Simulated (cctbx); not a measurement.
# What bonding does to the structure factors of WB₂

WB₂ (space group P6/mmm, No. 191); a = 3.039 Å and c = 3.316 Å. Static structure factors of the conventional cell, from a PBE density from GPAW (a 550 eV cutoff and 9 × 9 × 7 k-points), are set against those of free spherical atoms at the same places. The cell and the atoms were relaxed with PBE first.

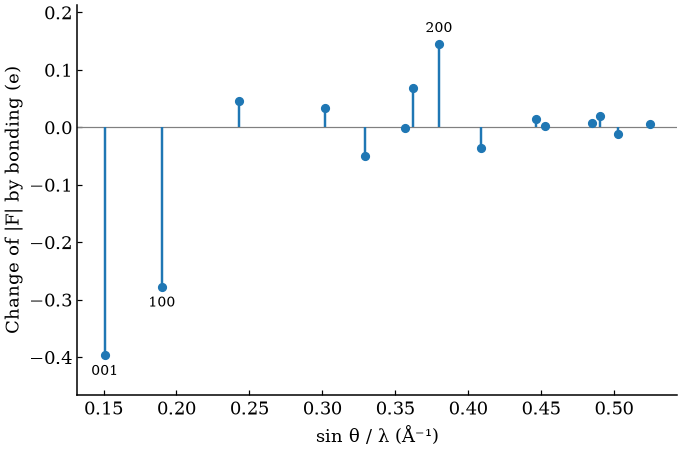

Among the reflections shown the largest change is on 001: |F| goes from 59.45 to 59.05 e, a change of −0.7 %. Past 0.33 Å⁻¹ no reflection shown changes by more than 0.15 e. Bonding rearranges the outer electrons, which are spread out and therefore scatter to small angles alone.

```
reflection  d (Å)  free atoms (e)  crystal (e)  change (e)
       001  3.316           59.45        59.05      −0.397
       100  2.632           60.34        60.06      −0.278
       101  2.061           61.71        61.76       0.046
       002  1.658           59.31        59.34       0.034
       110  1.519           57.29        57.24      −0.050
       102  1.403           50.02        50.02      −0.002
       111  1.381           47.93        48.00       0.069
       200  1.316           48.63        48.78       0.144
```

Whether WB₂ takes this structure at room conditions isn't tested here.

Values given without a source come from calculations.

Measured cost of this study's runs, whether or not they are used above (B2W), all on 1 thread of Intel Xeon at 2.80GHz (Skylake/Cascade Lake), shared host:

| program | run | level | atoms | k-mesh | cutoff | wall time |
| --- | --- | --- | --- | --- | --- | --- |
| GPAW | SCF and density | PBE | 3 | 9×9×7 | 550 eV | 27 s |
| cctbx | structure factors | – | – | – | – | 0.43 s |

Each time is that of one step. Some steps read the files of earlier runs, which need not all be listed here.
